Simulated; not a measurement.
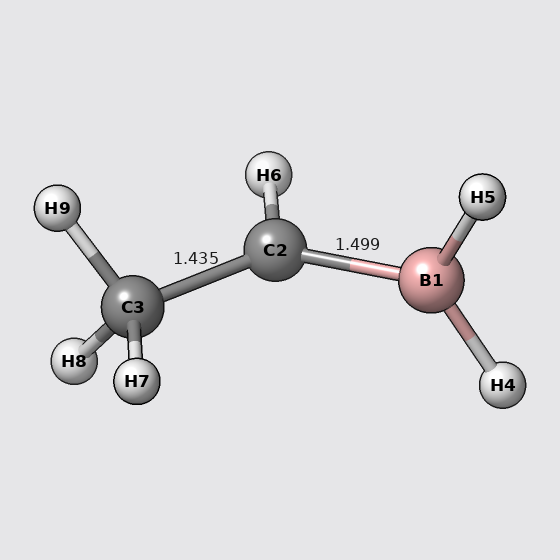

The numbers beside the sticks are distances in Å. Sticks don't show bond order. The species has charge +1 and is a spin singlet. Computed geometry: PBE0-D4/def2-TZVP optimisation. No frequency run is at hand to confirm it as a minimum.

Question: Assign a bond order to each marked bond.

Answer: B1–C2 single; C2–C3 single. This is one Lewis structure.

Question: Write the SMILES.

Answer: B[CH+]C

The PBE0-D4/def2-TZVP relaxation behind this (9 atoms in its input) took 16 s on 2 threads of Arm Neoverse V2. The host was shared with other jobs. The program was a development build.
